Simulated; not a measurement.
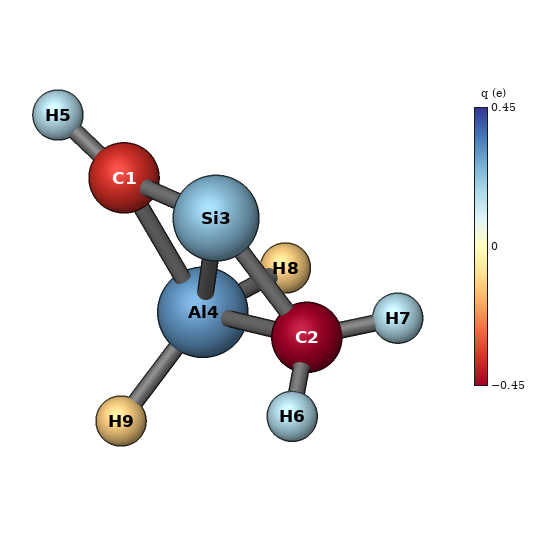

Atoms are coloured by their Mulliken charges. The computed structure is the end point of a PBE0-D4/def2-TZVP optimisation. No frequency run is at hand to confirm it as a minimum. Level of theory: RKS PBE0-D4/def2-TZVP.

Question: Which atom carries the highest charge (most positive or least negative)?

Answer: Al4 (0.31 e).

Question: And the lowest?

Answer: C2 (−0.45 e).

List the Mulliken charges.

```tsv
atom	value (e)
C1	−0.36
C2	−0.45
Si3	0.24
Al4	0.31
H5	0.16
H6	0.17
H7	0.17
H8	−0.12
H9	−0.12
```

Mulliken values depend strongly on the basis set and can even reverse the polarity of a bond.

Timing: the PBE0-D4/def2-TZVP run behind this (9 atoms in its input) needed 21 s of wall time on 2 threads of Intel Xeon Platinum 8559C. The host was shared with other jobs. The program was a development build.
